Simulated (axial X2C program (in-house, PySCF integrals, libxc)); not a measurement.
**DbS: relativistic diatomic calculation**

System: DbS, single determinant with M_S = 1/2 and |Λ| = 2.
Method: PBEsol, spin-free X2C-1e, Db dyall-cv3z, S dyall-av3z (cores contracted) (axial X2C program (in-house, PySCF integrals, libxc)).

## Input file
```
{"zs": [105, 16], "q": 0, "bas": ["dyall-cv3z", "dyall-av3z"], "levels": ["PBE0", "HF", "PBEsol"], "cc": true, "r0": 2.3, "thr": -1.0, "nmax": 90, "npts": 10, "nst": 2, "ntry": 6}
```

The line is the task of a batch: nuclear charges, charge, bases, the levels to run, a first guess of the distance and further settings. This report covers PBEsol without spin-orbit coupling. The log is that of the reference distance 2.177 Å.

Launched within a batch (the task file carries these settings):
```bash
python <driver script> task.json out
```

## Output
```
spin-free X2C-1e  PBEsol
basis functions 284  fitting functions 1271  grid points 5079
iter        total energy     max residual
   1     -39911.598035881     1.51e+00
   2     -39911.602176487     1.66e-02
   3     -39911.520905681     5.37e-02
   4     -39911.602282920     1.66e-02
   5     -39911.609665437     1.52e-03
   6     -39911.609614786     1.68e-03
   7     -39911.609690217     2.51e-04
   8     -39911.609692043     8.02e-05
   9     -39911.609692241     1.52e-05
  10     -39911.609692247     6.36e-06
  11     -39911.609692248     1.01e-06
converged
one-electron -54737.38258576  Coulomb 15062.02437763  exact exchange 0.00000000  xc functional -644.61974978  nuclear repulsion 408.36826566
```

## The points of the curve

```tsv
R (Å)	E (hartree)	dipole (D; origin at the first atom, positive when the second is positive)	highest filled (eV)	lowest empty (eV)
2.046	−39911.599005	−2.82	−3.60	−3.60
2.112	−39911.607347	−3.06	−3.71	−3.71
2.177	−39911.609692	−3.30	−3.81	−3.81
2.253	−39911.606769	−3.58	−3.94	−3.94
2.329	−39911.599430	−3.85	−4.06	−4.06
```

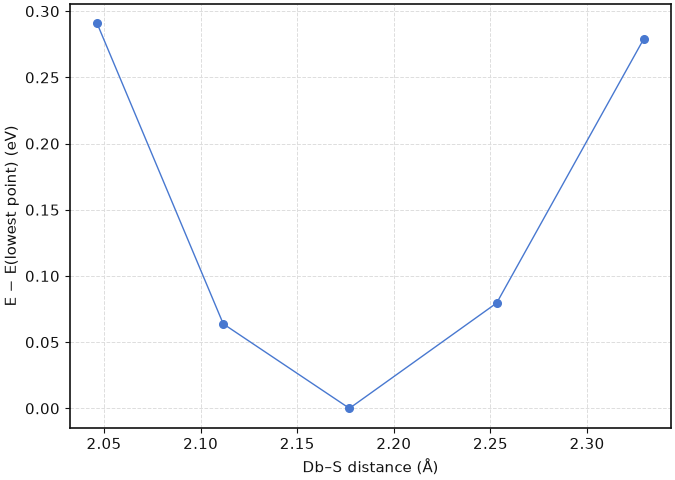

Energy at 5 bond lengths, for one set of occupations held fixed; the line joins the points. A polynomial of degree 3 through 5 points gives rₑ = 2.175 Å, ωₑ = 526.0 cm⁻¹ and Bₑ = 0.1248 cm⁻¹. The minimum lies 6.65 eV below Db + S, each computed as one determinant at the same level.

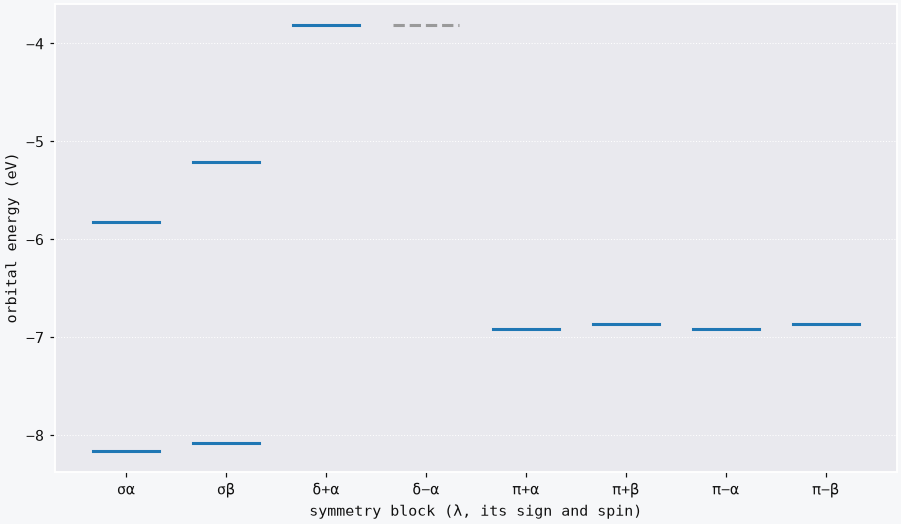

Orbital energies near the frontier at 2.18 Å, filled (solid) and empty (dashed); a label such as π−α means λ = −1 and α spin. The highest filled orbital (δ+α; 96 % Db d, 2 % S d) lies at −3.81 eV, the lowest empty one (δ−α; 96 % Db d, 2 % S d) at −3.81 eV.

## Key numbers

```tsv
quantity	value
outcome	converged
bond length rₑ	2.175 Å
ωₑ	526.0 cm⁻¹
energy at the minimum	−39911.60969 hartree
depth below the fragments	6.65 eV
largest ⟨S²⟩ along the curve	0.77
hardware	1 thread of Arm Neoverse V2, 24 GiB of memory available, shared host
wall time	2.6 s
```

## Remarks

Caveats: 5 of the 10 points asked for were kept; the highest filled and lowest empty levels coincide, as for a half-filled degenerate pair.
